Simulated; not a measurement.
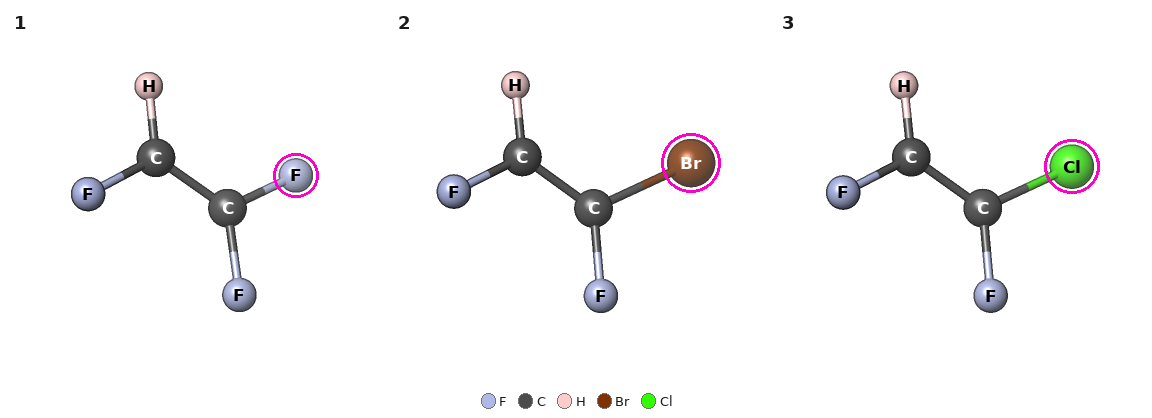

3 molecules with one skeleton, seen from the same side and at one scale; the atom that differs is circled. Each species is neutral and a spin singlet. Computed geometries: PBE0-D4/def2-TZVP optimisations, one conformation each. Properties computed with an electronic-structure code.

One atom differs, called X below: F in panel 1, Br in panel 2, Cl in panel 3. Their formulas are C2HF3 (`FC=C(F)F`), C2HBrF2 (`F/C=C(\F)Br`), C2HClF2 (`F/C=C(\F)Cl`).

**Rank them by the length of X–C, lowest first (PBE0-D4/def2-TZVP).**

1 (F), 3 (Cl), 2 (Br).

**Rank them by the HOMO–LUMO gap, lowest first (PBE0-D4/def2-TZVPP).**

2 (Br), 3 (Cl), 1 (F).

Give the values. With PBE0-D4/def2-TZVP: length of X–C (Å), angle F–C–X (°). With PBE0-D4/def2-TZVPP: HOMO energy (Kohn–Sham orbital) (eV), HOMO–LUMO gap (eV). With B3LYP-D4/def2-TZVPP: dipole moment (D).

| quantity | 1 (F) | 2 (Br) | 3 (Cl) |
| --- | --- | --- | --- |
| length of X–C (Å) | 1.312 | 1.864 | 1.701 |
| angle F–C–X (°) | 111.9 | 114.8 | 114.4 |
| HOMO energy (Kohn–Sham orbital) (eV) | −7.56 | −7.42 | −7.46 |
| HOMO–LUMO gap (eV) | 8.16 | 7.14 | 7.48 |
| dipole moment (D) | 1.22 | 1.53 | 1.52 |

Wall times with 6 atoms in the input: PBE0-D4/def2-TZVPP single point (3 runs), 1 to 6.5 s each; B3LYP-D4/def2-TZVPP single point (3 runs), 1.3 to 8 s each; PBE0-D4/def2-TZVP relaxation (3 runs), 9.5 to 55 s each. They ran on 2 threads (processor not recorded). The times give a sense of scale, and aren't a controlled comparison. The program was a development build.
